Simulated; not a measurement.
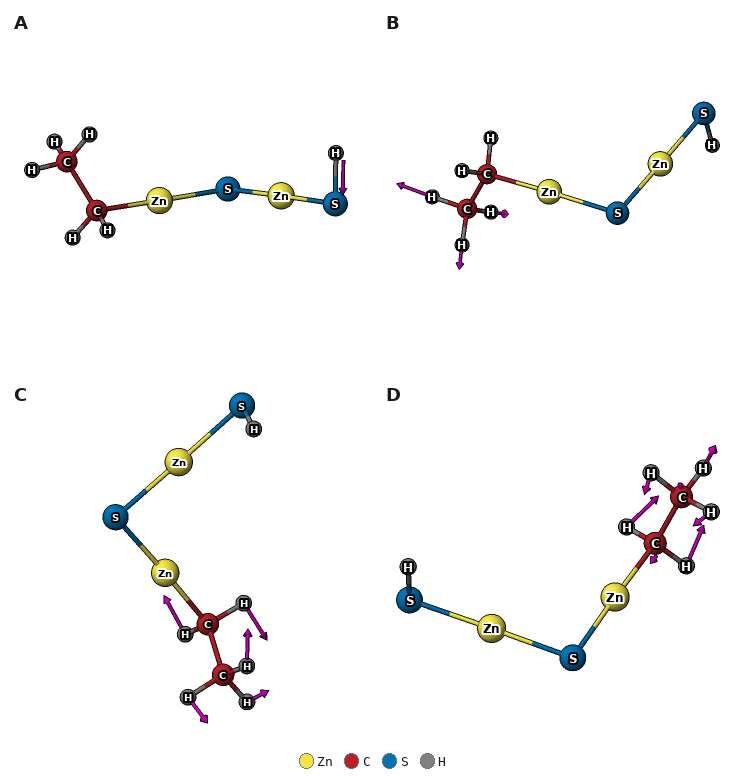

4 normal modes of one molecule or complex, as arrows. Harmonic vibrations computed with RKS PBE0-D4/def2-TZVP at a stationary point of the same level.

### Match the panels to the wavenumbers 943 cm⁻¹, 1210 cm⁻¹, 2703 cm⁻¹, 3033 cm⁻¹.

A: 2703 cm⁻¹, S–H stretching
B: 3033 cm⁻¹, in-phase stretching of 3 C–H bonds
C: 943 cm⁻¹, angle bending
D: 1210 cm⁻¹

Cost: the PBE0-D4/def2-TZVP vibrational analysis behind this took 2.9 min of wall time on one NVIDIA H100 GPU, with 4 threads of AMD EPYC 7R13. Shared host and GPU; development build.
